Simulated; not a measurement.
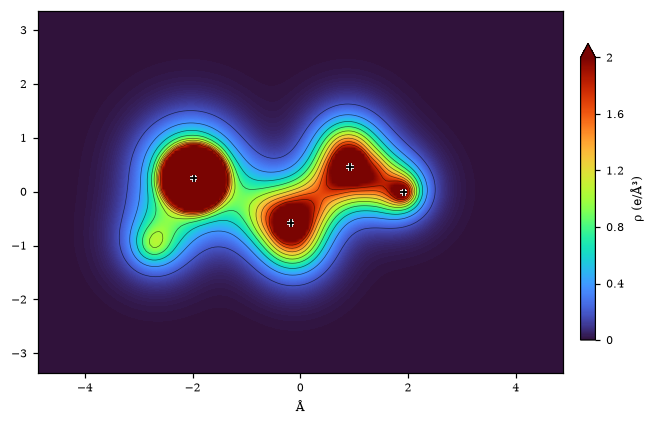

The total electron density on a plane through atoms (crosses mark nuclei in the plane).

Method: RKS PBE0-D4/def2-TZVP.

Candidates:
A. C2H7As
B. CH3AlCl2
C. C2H6CdO2

### Which system is this?

Candidate A: C2H7As on the plane of atoms C4, C5 and H8, which holds As, C and H. C–C (1.52 Å): ρ is about 1.7 e/Å³ halfway. C–As (1.98 Å): ρ at the midpoint is about 0.91 e/Å³.

Run times: 3 timed runs behind this (PBE0-D4/def2-TZVP single point) took 0.75 to 2.3 s of wall time each, on 4 threads of various AMD EPYC and Arm Neoverse processors. Shared hosts; development build.
